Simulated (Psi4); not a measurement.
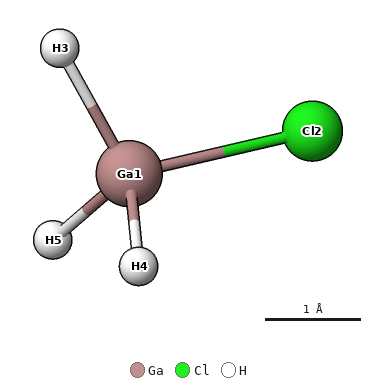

Fig. 1: The structure (ball-and-stick view, seen at a tilt; atoms are numbered from 1 in the order of the input). Sticks mark near contacts. Bond lengths as drawn: Cl–Ga 2.09 Å and Ga–H 1.57 Å.

## GaH$_{3}$Cl (charge −1): single-point calculation

The run: single-point calculation of GaH$_{3}$Cl, charge −1, multiplicity 3. Method and program: M06-2X/cc-pVTZ, UKS (Psi4 1.11).

The geometry is that of the parent species in another charge or spin state. The geometry comes from this level: GFN2-xTB.

Input (input.dat):
```
memory 1.6 GB

molecule geom {
  -1 3
  Ga
  Cl 1 2.090704
  H 1 1.572335 2 109.80655
  H 1 1.573493 3 109.467 2 119.7369
  H 1 1.572216 3 109.72881 4 120.07457
  units angstrom
  symmetry c1
  no_reorient
  no_com
}

set {
  basis cc-pVTZ
  reference uks
  puream true
  e_convergence 1e-09
  d_convergence 1e-08
  scf_type pk
  dft_radial_points 99
  dft_spherical_points 590
  maxiter 200
}

energy_value, wavefunction = energy('m06-2x', return_wfn=True)
```

Run on 1 thread of Intel Xeon (Granite Rapids), 128 GiB of memory available, shared host.

Command:
```bash
psi4 -n 1 input.dat output.dat
```

What the program printed:
```
Psi4 1.11 release

   => Loading Basis Set <=

    Name: CC-PVTZ
    Role: ORBITAL
    Keyword: BASIS

         ---------------------------------------------------------
                                   SCF
                              UKS Reference
                        1 Threads,   1525 MiB Core
         ---------------------------------------------------------

  ==> Geometry <==

    Molecular point group: c1
    Full point group: C1

    Geometry (in Angstrom), charge = -1, multiplicity = 3:

       Center              X                  Y                   Z               Mass
    ------------   -----------------  -----------------  -----------------  -----------------
         GA           0.000084495451     0.000140325205    -0.669013427013    68.925573500000
         CL           0.000084495451     0.000140325205     1.421690572987    34.968852682000
         H            0.000084495451     1.479459191972    -1.201792032674     1.007825032230
         H           -1.288093242265    -0.742570347168    -1.183658153252     1.007825032230
         H            1.279298299904    -0.751354655968    -1.189331105383     1.007825032230

  Running in c1 symmetry.

  Rotational constants: A =      2.53415  B =      0.15446  C =      0.15444 [cm^-1]
  Rotational constants: A =  75971.89037  B =   4630.48700  C =   4629.93924 [MHz]
  Nuclear repulsion =  174.280740640001284

  Charge       = -1
  Multiplicity = 3
  Electrons    = 52
  Nalpha       = 27
  Nbeta        = 25

  ==> Algorithm <==

  SCF Algorithm Type is PK.
  DIIS enabled.
  MOM disabled.
  Fractional occupation disabled.
  Guess Type is SAD.
  Energy threshold   = 1.00e-09
  Density threshold  = 1.00e-08
  Integral threshold = 1.00e-12

  ==> Primary Basis <==

  Basis Set: CC-PVTZ
    Blend: CC-PVTZ
    Number of shells: 45
    Number of basis functions: 119
    Number of Cartesian functions: 133
    Spherical Harmonics?: true
    Max angular momentum: 3

  ==> DFT Potential <==

   => LibXC <=

    Version 7.1.2

   => Composite Functional: M06-2X <=

    Deriv               =              1
    GGA                 =           TRUE
    Meta                =           TRUE

    Exchange Hybrid     =           TRUE
    MP2 Hybrid          =          FALSE

   => Exchange Functionals <=

    1.0000   XC_HYB_MGGA_X_M06_2X

   => Exact (HF) Exchange <=

    0.5400               HF

   => Correlation Functionals <=

    1.0000   XC_MGGA_C_M06_2X

   => LibXC Density Thresholds  <==

    XC_MGGA_C_M06_2X:  1.00E-12
    XC_HYB_MGGA_X_M06_2X:  1.00E-15

   => Molecular Quadrature <=

    Radial Scheme          =       TREUTLER
    Pruning Scheme         =           NONE
    Nuclear Scheme         =       TREUTLER

    Blocking Scheme        =         OCTREE
    BS radius alpha        =              1
    Pruning alpha          =              1
    Radial Points          =             99
    Spherical Points       =            590
    Total Points           =         278392
    Total Blocks           =           2069
    Max Points             =            256
    Max Functions          =            119
    Weights Tolerance      =       1.00E-15

  ==> Integral Setup <==

  Using in-core PK algorithm.
   Calculation information:
      Number of atoms:                   5
      Number of AO shells:              45
      Number of primitives:            203
      Number of atomic orbitals:       133
      Number of basis functions:       119

      Integral cutoff                 1.00e-12
      Number of threads:                 1

  Performing in-core PK
  Using 50986740 doubles for integral storage.
  We computed 531829 shell quartets total.
  Whereas there are 536130 unique shell quartets.

  ==> DiskJK: Disk-Based J/K Matrices <==

    J tasked:                  Yes
    K tasked:                  Yes
    wK tasked:                  No
    Memory [MiB]:             1029
    Schwarz Cutoff:          1E-12

  Cached 5.3% of DFT collocation blocks in 0.106 [GiB].

  Minimum eigenvalue in the overlap matrix is 2.5336539554E-03.
  Reciprocal condition number of the overlap matrix is 5.2186589099E-04.
    Using symmetric orthogonalization.

  ==> Pre-Iterations <==

  SCF Guess: Superposition of Atomic Densities via on-the-fly atomic UHF (no occupation information).

   -------------------------
    Irrep   Nso     Nmo
   -------------------------
     A        119     119
   -------------------------
    Total     119     119
   -------------------------

  ==> Iterations <==

                        Total Energy        Delta E     RMS |[F,P]|

   @UKS iter SAD: -2383.29684434157843   -2.38330e+03   0.00000e+00
   @UKS iter   1: -2384.71787420802866   -1.42103e+00   1.98875e-02 ADIIS/DIIS
   @UKS iter   2: -2334.70563473706125    5.00122e+01   7.75002e-02 ADIIS/DIIS
   @UKS iter   3: -2386.33630040570051   -5.16307e+01   1.03182e-02 ADIIS/DIIS
   @UKS iter   4: -2386.70959795433646   -3.73298e-01   1.26309e-03 ADIIS/DIIS
   @UKS iter   5: -2386.71779423465159   -8.19628e-03   9.38775e-04 ADIIS/DIIS
   @UKS iter   6: -2386.72544237742568   -7.64814e-03   1.95854e-04 ADIIS/DIIS
   @UKS iter   7: -2386.72713023648748   -1.68786e-03   1.54969e-04 ADIIS/DIIS
   @UKS iter   8: -2386.72809018739008   -9.59951e-04   8.40290e-05 DIIS
   @UKS iter   9: -2386.72846351192538   -3.73325e-04   3.86411e-05 DIIS
   @UKS iter  10: -2386.72856094980580   -9.74379e-05   1.34481e-05 DIIS
   @UKS iter  11: -2386.72857314136490   -1.21916e-05   5.94504e-06 DIIS
   @UKS iter  12: -2386.72857625566621   -3.11430e-06   4.54098e-06 DIIS
   @UKS iter  13: -2386.72857823385493   -1.97819e-06   3.74777e-06 DIIS
   @UKS iter  14: -2386.72858073678663   -2.50293e-06   3.69578e-06 DIIS
   @UKS iter  15: -2386.72858311495929   -2.37817e-06   3.63246e-06 DIIS
   @UKS iter  16: -2386.72858746136171   -4.34640e-06   3.63544e-06 DIIS
   @UKS iter  17: -2386.72859244695883   -4.98560e-06   3.55440e-06 DIIS
   @UKS iter  18: -2386.72861802803845   -2.55811e-05   4.40978e-06 DIIS
   @UKS iter  19: -2386.72861651472658    1.51331e-06   3.63854e-06 DIIS
   @UKS iter  20: -2386.72863623762441   -1.97229e-05   1.02383e-05 DIIS
   @UKS iter  21: -2386.72863330583459    2.93179e-06   2.96869e-06 DIIS
   @UKS iter  22: -2386.72864462253483   -1.13167e-05   1.30221e-05 DIIS
   @UKS iter  23: -2386.72864524418401   -6.21649e-07   3.81877e-06 DIIS
   @UKS iter  24: -2386.72864662195570   -1.37777e-06   1.37561e-05 DIIS
   @UKS iter  25: -2386.72864705728762   -4.35332e-07   1.29595e-05 DIIS
   @UKS iter  26: -2386.72864883690318   -1.77962e-06   7.51345e-06 DIIS
   @UKS iter  27: -2386.72864964488872   -8.07986e-07   2.22133e-06 DIIS
   @UKS iter  28: -2386.72864974386994   -9.89812e-08   1.63609e-07 DIIS
   @UKS iter  29: -2386.72864973193191    1.19380e-08   8.50584e-07 DIIS
   @UKS iter  30: -2386.72864974420690   -1.22750e-08   4.24383e-07 DIIS
   @UKS iter  31: -2386.72864974811409   -3.90719e-09   1.03453e-07 DIIS
   @UKS iter  32: -2386.72864974850336   -3.89264e-10   2.57181e-08 DIIS
   @UKS iter  33: -2386.72864974864433   -1.40972e-10   9.03121e-09 DIIS
  Energy and wave function converged.

  ==> Post-Iterations <==

   Electrons on quadrature grid:
      Nalpha   =   26.9999994858 ; deviation = -5.142e-07
      Nbeta    =   24.9999998642 ; deviation = -1.358e-07
      Ntotal   =   51.9999993500 ; deviation = -6.500e-07

   @Spin Contamination Metric:   1.433130282E-02
   @S^2 Expected:                2.000000000E+00
   @S^2 Observed:                2.014331303E+00
   @S   Expected:                1.000000000E+00
   @S   Observed:                1.000000000E+00

    Orbital Energies [Eh]
    ---------------------

    Alpha Occupied:

       1A   -374.565207     2A   -102.472194     3A    -46.447645
       4A    -41.203382     5A    -41.202050     6A    -41.200909
       7A     -9.613882     8A     -7.334500     9A     -7.332258
      10A     -7.329872    11A     -5.581661    12A     -3.856307
      13A     -3.852456    14A     -3.849091    15A     -0.832734
      16A     -0.825857    17A     -0.819883    18A     -0.817526
      19A     -0.815571    20A     -0.722808    21A     -0.382181
      22A     -0.262936    23A     -0.248309    24A     -0.223358
      25A     -0.204529    26A     -0.160035    27A      0.106111

    Alpha Virtual:

      28A      0.228660    29A      0.234123    30A      0.237979
      31A      0.294940    32A      0.337352    33A      0.343466
      34A      0.363999    35A      0.369742    36A      0.382726
      37A      0.448950    38A      0.456721    39A      0.467548
      40A      0.577855    41A      0.582010    42A      0.590045
      43A      0.612015    44A      0.627534    45A      0.660250
      46A      0.728963    47A      0.734937    48A      0.783806
      49A      0.796346    50A      0.806213    51A      0.806849
      52A      0.958417    53A      0.967842    54A      0.999766
      55A      1.054399    56A      1.058197    57A      1.081633
      58A      1.130365    59A      1.133460    60A      1.181896
      61A      1.301558    62A      1.308828    63A      1.333088
      64A      1.362606    65A      1.364551    66A      1.390557
      67A      1.399126    68A      1.410783    69A      1.418207
      70A      1.675509    71A      1.857922    72A      1.883687
      73A      1.998612    74A      2.120299    75A      2.126524
      76A      2.168673    77A      2.176392    78A      2.220139
      79A      2.232604    80A      2.249528    81A      2.304489
      82A      2.309321    83A      2.321503    84A      2.377114
      85A      2.378344    86A      2.468228    87A      2.478029
      88A      2.646053    89A      2.659994    90A      2.711837
      91A      2.747590    92A      2.795519    93A      2.918986
      94A      3.234800    95A      3.237520    96A      3.283431
      97A      3.296365    98A      3.405152    99A      3.422319
     100A      3.445169   101A      3.555601   102A      3.561638
     103A      3.568520   104A      3.619124   105A      3.641233
     106A      3.674294   107A      3.867720   108A      3.873395
     109A      3.886449   110A      3.936301   111A      4.048850
     112A      4.055743   113A      4.099409   114A      4.176157
     115A      4.180486   116A      4.442514   117A      4.599000
     118A      4.649342   119A      5.230792

    Beta Occupied:

       1A   -374.564658     2A   -102.468596     3A    -46.446282
       4A    -41.201183     5A    -41.200622     6A    -41.200118
       7A     -9.611467     8A     -7.330128     9A     -7.328374
      10A     -7.327566    11A     -5.579822    12A     -3.852363
      13A     -3.850201    14A     -3.848102    15A     -0.827859
      16A     -0.818214    17A     -0.818174    18A     -0.816166
      19A     -0.814912    20A     -0.706699    21A     -0.335963
      22A     -0.218506    23A     -0.214922    24A     -0.199971
      25A     -0.142934

    Beta Virtual:

      26A     -0.026755    27A      0.145879    28A      0.201030
      29A      0.201449    30A      0.202933    31A      0.287211
      32A      0.327213    33A      0.337647    34A      0.369813
      35A      0.386566    36A      0.395191    37A      0.430389
      38A      0.438620    39A      0.452672    40A      0.573088
      41A      0.588814    42A      0.591553    43A      0.614740
      44A      0.623854    45A      0.652865    46A      0.739671
      47A      0.742459    48A      0.794878    49A      0.796724
      50A      0.802021    51A      0.822433    52A      0.960479
      53A      0.972871    54A      0.994410    55A      1.052592
      56A      1.054931    57A      1.090888    58A      1.130526
      59A      1.137660    60A      1.190337    61A      1.307595
      62A      1.310248    63A      1.338047    64A      1.367406
      65A      1.369559    66A      1.407749    67A      1.413272
      68A      1.418482    69A      1.434338    70A      1.679218
      71A      1.860639    72A      1.893915    73A      2.005909
      74A      2.130076    75A      2.135141    76A      2.177875
      77A      2.181772    78A      2.233445    79A      2.239118
      80A      2.257895    81A      2.309349    82A      2.314456
      83A      2.328612    84A      2.383039    85A      2.384487
      86A      2.481019    87A      2.485882    88A      2.654238
      89A      2.663253    90A      2.730601    91A      2.793437
      92A      2.821613    93A      2.930326    94A      3.202852
      95A      3.245436    96A      3.257481    97A      3.272395
      98A      3.375100    99A      3.415574   100A      3.438262
     101A      3.530465   102A      3.570621   103A      3.588508
     104A      3.633954   105A      3.658415   106A      3.703153
     107A      3.835329   108A      3.863799   109A      3.879698
     110A      3.910533   111A      4.007719   112A      4.022958
     113A      4.104237   114A      4.149620   115A      4.172442
     116A      4.419515   117A      4.579380   118A      4.652175
     119A      5.231084

    Final Occupation by Irrep:
              A
    DOCC [    25 ]
    SOCC [     2 ]
    NA   [    27 ]
    NB   [    25 ]

  @UKS Final Energy: -2386.72864974864433

   => Energetics <=

    Nuclear Repulsion Energy =            174.2807406400012837
    One-Electron Energy =               -3679.0339237129037429
    Two-Electron Energy =                1167.4257242313346978
    DFT Exchange-Correlation Energy =     -49.4011909070763338
    Empirical Dispersion Energy =           0.0000000000000000
    VV10 Nonlocal Energy =                  0.0000000000000000
    Total Energy =                      -2386.7286497486443295

  UHF NO Occupations:
  HONO-2 :   25  A 1.9949853
  HONO-1 :   26  A 1.0000000
  HONO-0 :   27  A 1.0000000
  LUNO+0 :   28  A 0.0050147
  LUNO+1 :   29  A 0.0015886
  LUNO+2 :   30  A 0.0004109
  LUNO+3 :   31  A 0.0000560

Computation Completed

Properties will be evaluated at   0.000000,   0.000000,   0.000000 [a0]

Properties computed using the SCF density matrix

 Multipole Moments:

 ------------------------------------------------------------------------------------
     Multipole            Electronic (a.u.)      Nuclear  (a.u.)        Total (a.u.)
 ------------------------------------------------------------------------------------

 L = 1.  Multiply by 2.5417464519 to convert [e a0] to [Debye]
 Dipole X            :         -0.0577075           -0.0087960           -0.0665036
 Dipole Y            :         -0.4157016           -0.0146080           -0.4303096
 Dipole Z            :          0.8874250           -0.2748754            0.6125496
 Magnitude           :                                                    0.7515358

 ------------------------------------------------------------------------------------

	total time  =        124 seconds =       2.07 minutes

    Psi4 run time: 0:02:03.82
```

Key numbers:

| quantity | value |
| --- | --- |
| outcome | converged |
| total energy | −2386.728650 hartree |
| basis functions | 119 |
| ⟨S²⟩ | 2.014 |
| wall time | 2.1 min |
| peak memory | 1.5 GiB |

Notes:

The record of the run, not the program, notes: unbound anion.
